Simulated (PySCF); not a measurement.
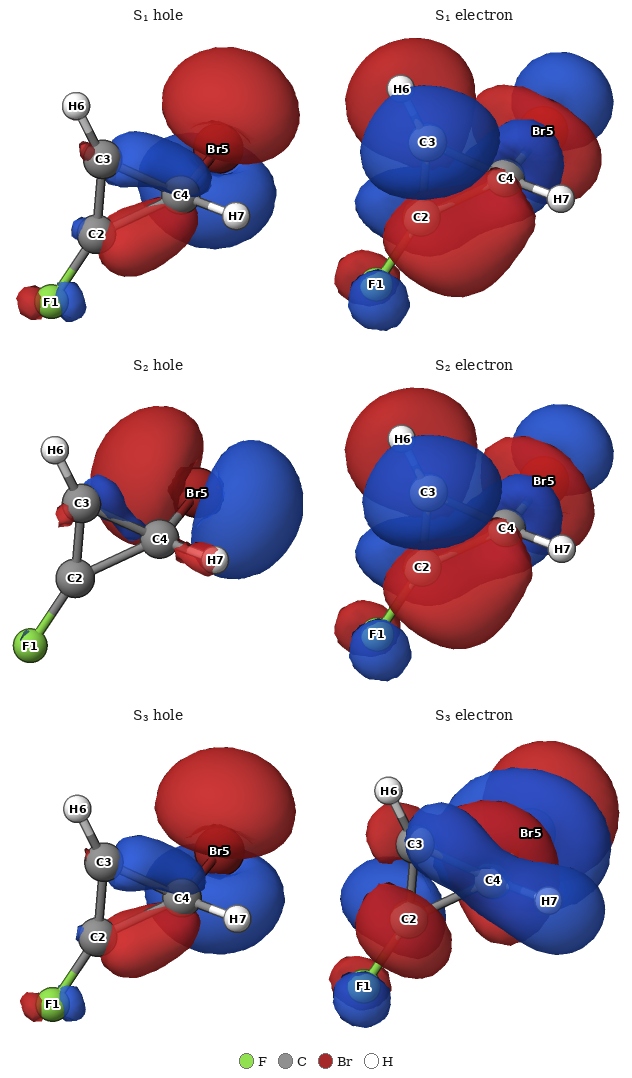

*C3H2BrF, SMILES `FC1=CC1Br`. Leading natural transition orbitals (TDA singlet states).*

Method: B3LYP/def2-SVP; geometry: GFN2-xTB; program: PySCF. No frequency check shows the geometry to be a minimum. GFN2-xTB bond lengths at metals and heavier atoms can be off by up to 0.1 Å and shapes distorted, which carries into these values. Without diffuse functions Rydberg states are missing, so the states' numbers hold for this basis only.

> Describe these excited states.

By state:
- S₁: 5.88 eV (211 nm), f = 0.003, charge transfer, whose energy this functional puts too low; the leading pair carries 99 %; hole on Br5 (77 %), C4 (8 %) and C2 (6 %), electron on C3 (35 %), C2 (25 %) and Br5 (15 %); their centroids lie 1.9 Å apart.
- S₂: 6.11 eV (203 nm), f = 0.000 (very weak), charge transfer, whose energy this functional puts too low; the leading pair carries 100 %; hole on Br5 (89 %), electron on C3 (36 %), C2 (26 %) and Br5 (13 %); their centroids lie 2.2 Å apart.
- S₃: 6.36 eV (195 nm), f = 0.004; the leading pair carries 98 %; hole on Br5 (80 %), C4 (8 %) and C2 (5 %), electron on Br5 (37 %), C4 (26 %) and C2 (17 %); their centroids lie 0.9 Å apart.

The PySCF run behind this (7 atoms in its input) took 91 s (wall time) on one thread of Arm Neoverse V1. The host was shared with other jobs.
